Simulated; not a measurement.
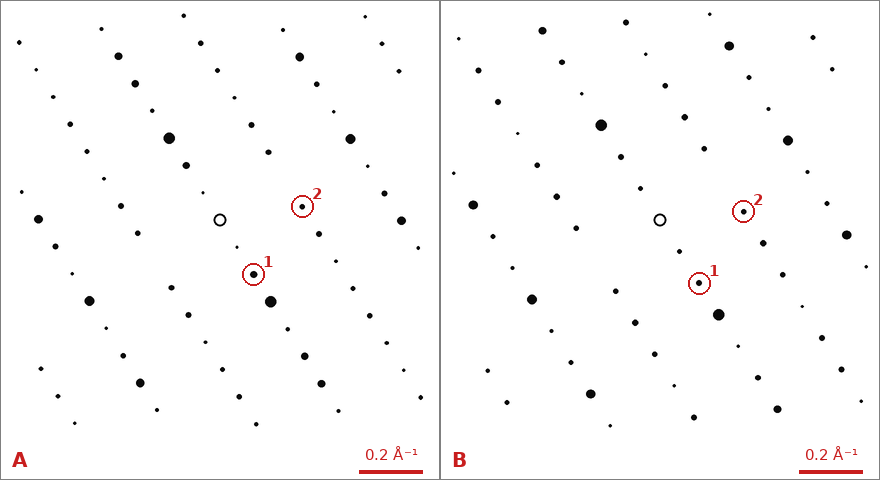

Kinematic electron diffraction patterns (200 kV, B = 0.5 Å², same scale) along [100] of the run's own cell, for the start and the end of one relaxation of SiSb2 with DFT PBE, scalar-relativistic, plane waves, PAW. k mesh 10×10×6. The start is a generated model structure, and the relaxation ends in the nearest stationary point of its symmetry, not necessarily the ground state. Spot 1 is 0 0 -2 and spot 2 is 0 1 -1 in both.

Start structure:

```
CELL_PARAMETERS angstrom
4.15524 0.00000 0.00000
0.00000 4.15524 0.00000
0.00000 0.00000 8.43054
ATOMIC_POSITIONS crystal
Si 0.50000 0.00000 0.31516
Si 0.00000 0.50000 0.68484
Sb 0.00000 0.00000 0.00000
Sb 0.50000 0.50000 0.00000
Sb 0.50000 0.00000 0.64471
Sb 0.00000 0.50000 0.35529
```

**Which pattern belongs to the start structure, and which to the relaxed one?**

B is the start: its cell gives d(1) = 4.215 Å, d(2) = 3.727 Å and an angle of 63.8°. A is the relaxed structure, with d(1) = 4.877 Å (+15.7 %), d(2) = 3.758 Å (+0.8 %) and 67.3°.

**Name reflections whose intensity changes strongly on relaxation.**

0 0 5 goes from 4.9 to 15 % of the strongest spot; 0 0 2 goes from 5.4 to 15 % of the strongest spot.

**Summarise the relaxation behind the change.**

The volume changed by +11.1 % to 26.96 Å³ an atom; with the mean shift removed, the atoms moved by up to 0.52 Å relative to the cell; the space group stayed P4/nmm (No. 129); the free energy fell by 28 meV an atom. Relaxed cell: a = 4.073 Å, b = 4.073 Å, c = 9.755 Å, α = 90.00°, β = 90.00°, γ = 90.00°.

The PBE cell relaxation behind this (6 atoms in its input) needed 4.5 min (wall time) on one thread of Intel Xeon 6975P-C (Granite Rapids), with a peak memory of 0.73 GiB. Launch command: `dft run input.yaml --threads 1 --pin off --max-ram 2560MiB --backend cpu --events-out ev --progress --plain --runs-dir out`. The host was shared with other jobs. The program was a development build.
